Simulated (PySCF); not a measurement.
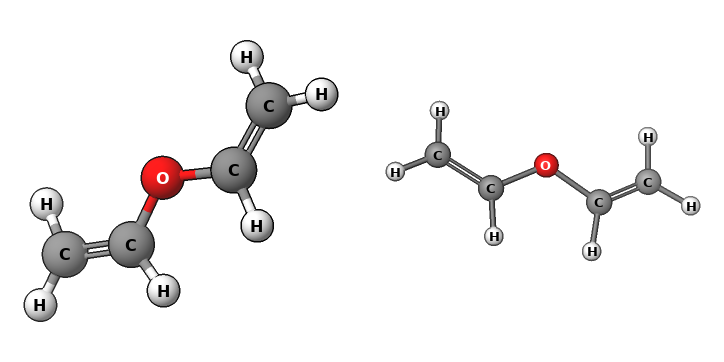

Both panels show the same species.

Geometry: a distorted geometry made from a computed GFN2-xTB structure, not a minimum.

Question: Give the formula.

Answer: C₄H₆O, 11 atoms: 4 carbon, 6 hydrogen and 1 oxygen.

Question: Describe its rings.

Answer: It has no ring.

Question: How many bonds of each kind are drawn?

Answer: 6 C–H, 2 C–C, 2 C–O.

Question: Name some functional groups or characteristic bonds that it holds.

Answer: Among them: ether, alkene.

Question: Give a SMILES string for it.

Answer: C=COC=C

The PBE0/pcSseg-1 NMR shielding run behind this (11 atoms in its input) took 7.9 s of wall time on one thread (processor not recorded).
